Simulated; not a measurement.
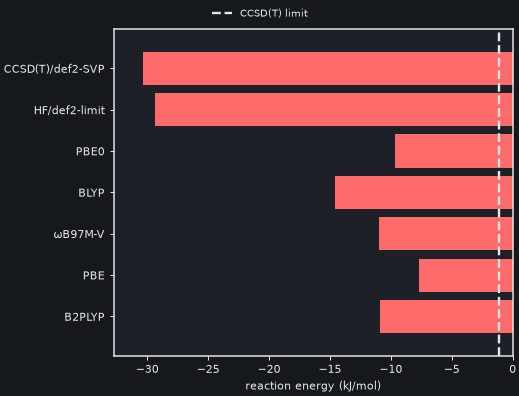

Electronic reaction energy of C₂H₃ClF₂ (FCC(F)Cl) + HF (F) → C₂H₃F₃ (FCC(F)F) + HCl (Cl) (SMILES in brackets) at several levels (functionals in def2-TZVPP unless a basis is named), isolated molecules at PBE0-D4 triple-zeta geometries, minima by their frequencies, no zero-point or thermal terms. The line is frozen-core CCSD(T) at the basis limit (MP2 extrapolated from triple and quadruple zeta, plus CCSD(T) less MP2 in a smaller set). B2PLYP holds a correlation term that converges slowly with the basis, so part of the distance to the limit is basis error. No dispersion term is added to PBE0, BLYP, PBE and B2PLYP. The distance of CCSD(T)/def2-SVP to the limit includes basis error. The limit lies 7.5 kJ/mol from CCSD(T)/def2-TZVPP, so the line itself is uncertain by a part of that.

**What do zero-point energy and temperature add?**

Zero-point change −2.5 kJ/mol; at 298.15 K and 1 bar the CCSD(T) limit plus thermal terms gives an enthalpy of reaction of −4.5 and a free energy of −5.3 kJ/mol (harmonic PBE0-D4 modes, ideal gas).

**Which level comes closest to the line (CCSD(T) limit), and which misses most?**

Closest PBE (−7.7 kJ/mol), against −1.2 kJ/mol; farthest CCSD(T)/def2-SVP (−30.3 kJ/mol).

Note: one conformer of each flexible molecule.
